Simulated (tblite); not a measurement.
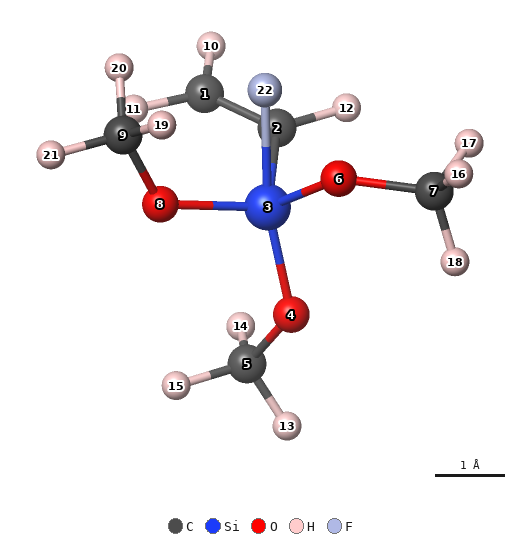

Fig. 1: The starting structure (ball-and-stick view, seen at a tilt; atoms are numbered from 1 in the order of the input).

Run report: C5H12FO3Si (charge −1), geometry relaxation (part 1 of 4)

The run: geometry relaxation of C5H12FO3Si, charge −1, SMILES C=C[Si-](F)(OC)(OC)OC. Method and program: GFN2-xTB geometry optimisation, gas phase (tblite 0.8.0).

The input:
```
{"job": {"kind": "relax", "xc": "GFN2-xTB", "basis": "xTB"}, "charge": -1, "multiplicity": 1}
C      0.384900     0.146200     2.532700
C      0.261200    -0.650100     1.452900
Si    -0.030400    -0.048900    -0.244000
O      1.334500    -0.078900    -1.167700
C      2.537400     0.558500    -0.838600
O     -1.184400    -0.956700    -1.043600
C     -1.009800    -2.243500    -1.558700
O     -0.584500     1.523500    -0.191900
C     -1.883700     1.929800     0.132800
H      0.563700    -0.227400     3.551900
H      0.239500     1.233200     2.435100
H      0.400000    -1.743400     1.638900
H      3.312600     0.180200    -1.503900
H      2.866800     0.383100     0.184400
H      2.443900     1.667900    -1.006100
H     -1.902700    -2.498900    -2.128600
H     -0.920400    -2.993300    -0.738000
H     -0.121300    -2.331500    -2.195900
H     -2.647700     1.490900    -0.525200
H     -2.144200     1.682100     1.185200
H     -1.947900     3.043200     0.031900
F     -1.556900    -0.327400     0.623000
```

The first line tells a small driver script what to run in tblite; the rest is the geometry in Å.

Machine: 1 CPU thread, shared host.

Run as:
```bash
OMP_NUM_THREADS=1 python <driver script> task.json out
```

The program's output:
```
step      E/eV     max force
  0    -970.85802    7.580
  1    -972.25060    3.204
  2    -972.85938    1.740
  3    -973.15733    1.783
  4    -973.26625    0.653
  5    -973.33898    0.701
  6    -973.43089    0.763
  7    -973.48206    0.532
  8    -973.52925    0.429
  9    -973.56184    0.399
 10    -973.59594    0.435
 11    -973.62368    0.383
 12    -973.64599    0.326
 13    -973.66565    0.280
 14    -973.68555    0.291
 15    -973.70210    0.285
 16    -973.71405    0.230
 17    -973.72201    0.200
 18    -973.72936    0.185
 19    -973.73870    0.252
 20    -973.74841    0.235
 21    -973.75693    0.248
 22    -973.76553    0.241
 23    -973.77482    0.249
 24    -973.78399    0.234
 25    -973.79222    0.185
 26    -973.79901    0.183
 27    -973.80589    0.199
 28    -973.81565    0.255
 29    -973.82890    0.266
 30    -973.84187    0.233
 31    -973.85163    0.223
 32    -973.85997    0.189
 33    -973.86641    0.194
 34    -973.87056    0.179
 35    -973.87416    0.162
 36    -973.87785    0.124
 37    -973.88327    0.147
 38    -973.88842    0.173
 39    -973.89404    0.150
 40    -973.89892    0.147
 41    -973.90342    0.126
 42    -973.90604    0.113
 43    -973.90822    0.126
 44    -973.91133    0.140
 45    -973.91508    0.150
 46    -973.91934    0.143
 47    -973.92339    0.133
 48    -973.92709    0.142
 49    -973.93071    0.143
 50    -973.93471    0.153
 51    -973.93850    0.169
 52    -973.94375    0.193
 53    -973.94950    0.194
 54    -973.95657    0.213
 55    -973.96394    0.214
 56    -973.97203    0.198
 57    -973.97725    0.246
 58    -973.98571    0.255
 59    -973.99140    0.191
 60    -974.00172    0.178
 61    -974.00621    0.183
 62    -974.01366    0.172
 63    -974.01746    0.145
 64    -974.02079    0.111
 65    -974.02267    0.122
 66    -974.02410    0.103
 67    -974.02493    0.053
 68    -974.02545    0.047
 69    -974.02592    0.063
 70    -974.02650    0.067
 71    -974.02732    0.090
 72    -974.02821    0.091
 73    -974.02907    0.066
 74    -974.02978    0.065
 75    -974.03036    0.056
 76    -974.03088    0.072
 77    -974.03139    0.045
 78    -974.03190    0.050
 79    -974.03237    0.055
 80    -974.03286    0.066
 81    -974.03345    0.082
 82    -974.03416    0.060
 83    -974.03486    0.054
 84    -974.03546    0.059
 85    -974.03605    0.064
 86    -974.03685    0.082
 87    -974.03810    0.082
 88    -974.03987    0.099
 89    -974.04208    0.099
 90    -974.04445    0.111
 91    -974.04683    0.120
 92    -974.04855    0.122
 93    -974.05038    0.072
 94    -974.05146    0.055
 95    -974.05213    0.049
 96    -974.05293    0.069
 97    -974.05394    0.081
 98    -974.05475    0.059
 99    -974.05541    0.082
100    -974.05593    0.049
101    -974.05641    0.046
102    -974.05681    0.044
103    -974.05710    0.051
104    -974.05742    0.037
105    -974.05786    0.031
106    -974.05809    0.037
107    -974.05840    0.037
108    -974.05869    0.037
109    -974.05900    0.041
110    -974.05929    0.043
111    -974.05960    0.042
112    -974.05998    0.041
113    -974.06041    0.054
114    -974.06083    0.054
115    -974.06115    0.044
116    -974.06141    0.040
117    -974.06163    0.033
118    -974.06186    0.034
119    -974.06203    0.027
120    -974.06220    0.028
121    -974.06239    0.030
122    -974.06260    0.031
123    -974.06279    0.031
124    -974.06294    0.025
125    -974.06306    0.022
126    -974.06318    0.021
127    -974.06327    0.019
128    -974.06334    0.016
129    -974.06339    0.015
130    -974.06346    0.019
131    -974.06355    0.021
132    -974.06367    0.024
133    -974.06379    0.020
134    -974.06388    0.021
135    -974.06395    0.017
136    -974.06400    0.015
137    -974.06403    0.012
138    -974.06405    0.013
139    -974.06407    0.015
140    -974.06411    0.015
141    -974.06416    0.018
142    -974.06425    0.021
143    -974.06439    0.030
144    -974.06457    0.032
145    -974.06478    0.036
146    -974.06495    0.043
147    -974.06480    0.095
148    -974.06534    0.056
149    -974.06552    0.023
150    -974.06582    0.029
151    -974.06502    0.212
152    -974.06644    0.063
153    -974.06676    0.036
154    -974.05314    0.607
155    -974.06725    0.034
156    -974.06765    0.034
157    -974.06040    0.487
158    -974.06857    0.040
159    -974.06934    0.035
160    -974.05888    0.554
161    -974.07022    0.032
162    -974.07092    0.024
163    -974.05903    0.575
164    -974.07172    0.024
165    -974.07229    0.025
166    -974.06962    0.340
167    -974.07318    0.040
168    -974.07359    0.055
169    -974.07401    0.128
170    -974.07430    0.077
171    -974.07461    0.041
172    -974.07497    0.017
173    -974.07512    0.014
174    -974.07520    0.018
175    -974.07529    0.023
176    -974.07544    0.025
177    -974.07554    0.030
178    -974.07565    0.036
179    -974.07578    0.040
180    -974.07601    0.045
181    -974.07635    0.043
182    -974.07669    0.036
183    -974.07689    0.030
184    -974.07701    0.019
185    -974.07711    0.015
186    -974.07718    0.018
187    -974.07723    0.021
188    -974.07726    0.020
189    -974.07729    0.023
190    -974.07733    0.022
191    -974.07737    0.025
192    -974.07743    0.017
193    -974.07749    0.016
194    -974.07756    0.018
195    -974.07763    0.019
196    -974.07772    0.018
197    -974.07778    0.013
198    -974.07782    0.011
199    -974.07784    0.009
```

Trajectory as extended XYZ (Å, eV, eV/Å), 37 of the 200 frames kept, from step=0 to step=199:
```
22
Properties=species:S:1:pos:R:3:forces:R:3 step=0 energy=-970.85802
C     0.3849    0.1462    2.5327    0.0670  -0.2480  -0.4610
C     0.2612   -0.6501    1.4529    3.4820  -0.6980   3.3040
Si   -0.0304   -0.0489   -0.2440   -3.3410   0.2780  -0.0060
O     1.3345   -0.0789   -1.1677    1.0550   0.2830  -0.2530
C     2.5374    0.5585   -0.8386   -0.6000   0.6490  -0.5700
O    -1.1844   -0.9567   -1.0436    2.4120  -3.3030  -6.1630
C    -1.0098   -2.2435   -1.5587    0.1330   0.3240  -0.1760
O    -0.5845    1.5235   -0.1919    0.5950   1.4210  -0.8460
C    -1.8837    1.9298    0.1328    0.0750   0.6360   0.2570
H     0.5637   -0.2274    3.5519   -0.3650   0.1430  -0.4230
H     0.2395    1.2332    2.4351    0.2960  -0.7170   0.0750
H     0.4000   -1.7434    1.6389   -0.2200   0.7980  -0.1310
H     3.3126    0.1802   -1.5039    0.0960  -0.0680  -0.1980
H     2.8668    0.3831    0.1844   -0.2780  -0.0270   0.2350
H     2.4439    1.6679   -1.0061    0.0530  -0.7820   0.2390
H    -1.9027   -2.4989   -2.1286   -0.0750  -0.0820  -0.2100
H    -0.9204   -2.9933   -0.7380    0.0490   0.3890  -0.2100
H    -0.1213   -2.3315   -2.1959    0.0290  -0.0600  -0.0570
H    -2.6477    1.4909   -0.5252    0.3310  -0.0620   0.1690
H    -2.1442    1.6821    1.1852    0.2020   0.0570  -0.5990
H    -1.9479    3.0432    0.0319    0.2400  -0.4940  -0.0640
F    -1.5569   -0.3274    0.6230   -4.2340   1.5620   6.0900
22
Properties=species:S:1:pos:R:3:forces:R:3 step=6 energy=-973.43089
C     0.4515    0.1318    2.5582    0.0690  -0.0480   0.0370
C     0.4477   -0.6619    1.4953   -0.3350   0.2800   0.6260
Si   -0.2415   -0.0595   -0.1546    0.1120  -0.3670  -0.4060
O     1.2683   -0.0596   -1.1098   -0.0560   0.0900   0.1230
C     2.4834    0.5541   -0.8479   -0.0780   0.1570   0.1600
O    -1.0582   -0.9202   -1.3168   -0.0080   0.0350   0.1240
C    -0.9724   -2.2604   -1.6159    0.1200  -0.1980  -0.0810
O    -0.5917    1.5439   -0.2587   -0.0160   0.1540  -0.0070
C    -1.8584    1.9900    0.1100   -0.1400   0.0870   0.0000
H     0.5423   -0.2183    3.5887    0.1630   0.0510  -0.2310
H     0.2860    1.1956    2.4378    0.1950  -0.1390   0.0740
H     0.4571   -1.7252    1.6667    0.3610  -0.2500   0.0140
H     3.2914    0.1811   -1.5147   -0.5020  -0.1100   0.0750
H     2.8212    0.3846    0.1877   -0.1160  -0.0480   0.0140
H     2.4404    1.6487   -0.9912   -0.1490  -0.1250   0.0150
H    -1.8872   -2.5441   -2.1666    0.2600   0.0580  -0.0120
H    -0.9076   -2.9446   -0.7424    0.0440   0.5090  -0.1320
H    -0.0832   -2.4364   -2.2492   -0.1810  -0.1260   0.0950
H    -2.6042    1.4979   -0.5148   -0.1190   0.1950  -0.0890
H    -2.0936    1.7064    1.1373    0.1080   0.2080   0.0130
H    -1.9253    3.0806    0.0097    0.1650  -0.0580  -0.1360
F    -1.8557   -0.3457    0.9177    0.1030  -0.3540  -0.2760
22
Properties=species:S:1:pos:R:3:forces:R:3 step=11 energy=-973.62368
C     0.4864    0.1313    2.5888   -0.0570  -0.0980  -0.0850
C     0.4043   -0.6757    1.5471    0.2330  -0.0140  -0.3040
Si   -0.2679   -0.0936   -0.1533   -0.1100   0.0200   0.0910
O     1.2156   -0.0441   -1.0634   -0.2260  -0.1340   0.0640
C     2.4259    0.5633   -0.8075   -0.1340  -0.1170  -0.0420
O    -1.0426   -0.9067   -1.3781    0.1080   0.1410  -0.1770
C    -0.9465   -2.2535   -1.6472   -0.0510   0.1270   0.1010
O    -0.6067    1.5291   -0.2755   -0.0710  -0.2600   0.0560
C    -1.8577    2.0152    0.0900    0.0900  -0.0020  -0.0130
H     0.6080   -0.2160    3.6042    0.2960  -0.0080   0.1530
H     0.3470    1.1911    2.4617   -0.0730   0.0600   0.0630
H     0.5749   -1.7423    1.6890   -0.1090   0.1200   0.0770
H     3.1583    0.1426   -1.5071    0.1310  -0.0260  -0.0130
H     2.7771    0.3754    0.2152   -0.0470   0.0560   0.0980
H     2.3885    1.6460   -0.9776   -0.0930   0.0750   0.1170
H    -1.8393   -2.5536   -2.1988   -0.1620  -0.0850  -0.0570
H    -0.8873   -2.8306   -0.7279   -0.0180  -0.2160   0.1670
H    -0.0757   -2.5020   -2.2626    0.2370   0.1230  -0.0200
H    -2.6323    1.5593   -0.5321   -0.0280   0.0590   0.1040
H    -2.0587    1.7749    1.1348   -0.1200   0.0430  -0.0250
H    -1.8729    3.1015   -0.0411    0.0830   0.0690  -0.0640
F    -1.8878   -0.4729    0.8677    0.1230   0.0650  -0.2910
22
Properties=species:S:1:pos:R:3:forces:R:3 step=17 energy=-973.72201
C     0.5116    0.1207    2.5972    0.1310   0.0680  -0.0290
C     0.4338   -0.6727    1.5454   -0.1080  -0.0860  -0.0110
Si   -0.3149   -0.1312   -0.1478   -0.0540   0.1170  -0.0050
O     1.1658   -0.0723   -1.0308    0.0980  -0.1170  -0.1290
C     2.3666    0.5459   -0.7841    0.0510   0.0090   0.0530
O    -1.0216   -0.8889   -1.4602   -0.0680  -0.0860   0.0060
C    -0.9353   -2.2470   -1.6540   -0.0020  -0.0280  -0.0350
O    -0.6346    1.4860   -0.2666    0.0620   0.1320  -0.0050
C    -1.8530    2.0390    0.0837   -0.0110   0.0000   0.0120
H     0.7441   -0.2132    3.6034    0.1390  -0.0600   0.0010
H     0.3488    1.1804    2.4976   -0.0860   0.0860  -0.0050
H     0.6099   -1.7317    1.7130    0.0390  -0.0370  -0.0480
H     3.1066    0.1287   -1.4835    0.0600   0.0710   0.0590
H     2.7232    0.3818    0.2417   -0.0270  -0.0770   0.1160
H     2.3179    1.6328   -0.9354   -0.0990   0.0280  -0.0380
H    -1.8235   -2.5748   -2.2070    0.0060  -0.0750  -0.0580
H    -0.8903   -2.8048   -0.7118   -0.0260   0.0100  -0.0130
H    -0.0389   -2.4927   -2.2393    0.0620  -0.0770  -0.0010
H    -2.6613    1.6125   -0.5144   -0.0310   0.0160  -0.0380
H    -2.0803    1.8355    1.1321   -0.0280   0.0880   0.0630
H    -1.8061    3.1214   -0.0871    0.0110  -0.0090   0.0330
F    -1.8582   -0.5170    0.7346   -0.1180   0.0280   0.0730
22
Properties=species:S:1:pos:R:3:forces:R:3 step=22 energy=-973.76553
C     0.5745    0.1278    2.5838   -0.1990  -0.0670   0.0050
C     0.4158   -0.6741    1.5433   -0.0050   0.0490  -0.0550
Si   -0.3455   -0.1312   -0.1622    0.0540  -0.1330  -0.0260
O     1.1665   -0.1310   -1.0372   -0.0060   0.0630   0.1120
C     2.3404    0.5334   -0.7536   -0.0230   0.0120   0.0170
O    -1.0378   -0.8987   -1.4933    0.0010  -0.0830   0.0780
C    -0.9260   -2.2599   -1.6717   -0.0070  -0.0950   0.0510
O    -0.6390    1.4970   -0.2562    0.0080  -0.0840   0.0170
C    -1.8556    2.0655    0.0865    0.0500   0.0310  -0.0050
H     0.8824   -0.2211    3.5732    0.0610   0.1020  -0.2100
H     0.3172    1.1779    2.5177    0.1420  -0.1170  -0.0010
H     0.6386   -1.7295    1.7005    0.0410   0.0830  -0.1140
H     3.1232    0.1626   -1.4355   -0.0490   0.0110   0.0890
H     2.6711    0.3621    0.2851   -0.0660   0.0670  -0.0680
H     2.2389    1.6184   -0.9143   -0.0280  -0.0790   0.1150
H    -1.7996   -2.6223   -2.2339    0.1220   0.0530  -0.0790
H    -0.9070   -2.7972   -0.7170    0.0070  -0.0170   0.0140
H    -0.0028   -2.5196   -2.2186   -0.1110   0.0570   0.0420
H    -2.6728    1.6471   -0.5102    0.0700   0.0520   0.0220
H    -2.1002    1.9008    1.1422    0.0740  -0.0300  -0.0540
H    -1.7735    3.1424   -0.0971   -0.0830   0.0480  -0.0150
F    -1.8983   -0.5120    0.6949   -0.0530   0.0760   0.0650
22
Properties=species:S:1:pos:R:3:forces:R:3 step=28 energy=-973.81565
C     0.6018    0.1173    2.5486    0.1180  -0.0250  -0.1480
C     0.3883   -0.6778    1.5151    0.0030  -0.0060  -0.0790
Si   -0.4006   -0.1575   -0.1714    0.0380   0.1280   0.0440
O     1.1473   -0.1912   -1.0093   -0.1300   0.0360   0.0480
C     2.2813    0.5231   -0.6913   -0.1090   0.0000   0.0480
O    -1.0676   -0.9436   -1.4989   -0.0630   0.1240   0.0840
C    -0.9137   -2.2998   -1.6737   -0.0100   0.0670   0.0160
O    -0.6396    1.4865   -0.2507    0.0060  -0.0040  -0.0960
C    -1.8332    2.1117    0.0821    0.0320  -0.0610  -0.0340
H     1.0953   -0.2089    3.4585   -0.0280  -0.0470   0.0790
H     0.3257    1.1588    2.5314   -0.0510   0.0270  -0.0720
H     0.7098   -1.7099    1.6187    0.0180  -0.0520  -0.0360
H     3.1094    0.2039   -1.3383   -0.0410  -0.0400  -0.0450
H     2.5795    0.3653    0.3513    0.0230  -0.0060   0.1670
H     2.1185    1.5947   -0.8331    0.0070   0.1580   0.0050
H    -1.7261   -2.6699   -2.3020   -0.1830  -0.0620  -0.0670
H    -0.9349   -2.8194   -0.7176   -0.0400  -0.2250   0.1070
H     0.0287   -2.5397   -2.1739    0.2520   0.0380   0.0010
H    -2.6622    1.7103   -0.5053   -0.0130  -0.0150  -0.0030
H    -2.0794    1.9712    1.1399    0.0620  -0.0250  -0.0240
H    -1.7430    3.1872   -0.1230    0.0970  -0.0650  -0.0010
F    -1.9748   -0.4736    0.6692    0.0100   0.0530   0.0060
22
Properties=species:S:1:pos:R:3:forces:R:3 step=33 energy=-973.86641
C     0.6620    0.1070    2.4723    0.0750  -0.0510   0.1130
C     0.3739   -0.6997    1.4678    0.0680  -0.0510   0.1010
Si   -0.4547   -0.1540   -0.1622   -0.0260  -0.0710  -0.0840
O     1.1031   -0.2029   -0.9638    0.0850   0.0580  -0.0800
C     2.2098    0.5358   -0.6077    0.0360   0.0570  -0.0170
O    -1.1340   -0.9953   -1.4396   -0.0190  -0.1490   0.0060
C    -0.9057   -2.3374   -1.6597    0.0000  -0.0400  -0.0140
O    -0.6297    1.4881   -0.2979   -0.0520  -0.0150  -0.0680
C    -1.7990    2.1349    0.0636    0.0020   0.0380  -0.0280
H     1.2434   -0.2081    3.3384   -0.0420   0.0460  -0.0180
H     0.3256    1.1350    2.4928    0.0080  -0.1250  -0.0490
H     0.7727   -1.7095    1.4965   -0.0380  -0.0290   0.0880
H     3.0543    0.2339   -1.2461   -0.0440   0.0390   0.0300
H     2.4995    0.3816    0.4461   -0.0840  -0.0280  -0.0620
H     2.0295    1.6112   -0.7410    0.0080  -0.0200  -0.0050
H    -1.6748   -2.7026   -2.3582    0.1550   0.0180   0.0150
H    -0.9830   -2.9305   -0.7347    0.0320   0.1090  -0.0910
H     0.0945   -2.5141   -2.0938   -0.1540   0.0680   0.0970
H    -2.6463    1.7459   -0.5063   -0.0280   0.0450   0.0360
H    -2.0143    1.9930    1.1272   -0.0030   0.0260  -0.0350
H    -1.6827    3.2051   -0.1435    0.0250   0.0140  -0.0020
F    -2.0336   -0.3788    0.6762   -0.0050   0.0610   0.0660
```

Run time: the GFN2-xTB geometry optimisation behind this (22 atoms in its input) took 3.7 s of wall time on one thread of Intel Xeon Platinum 8488C. The machine was shared, so the time is rough.
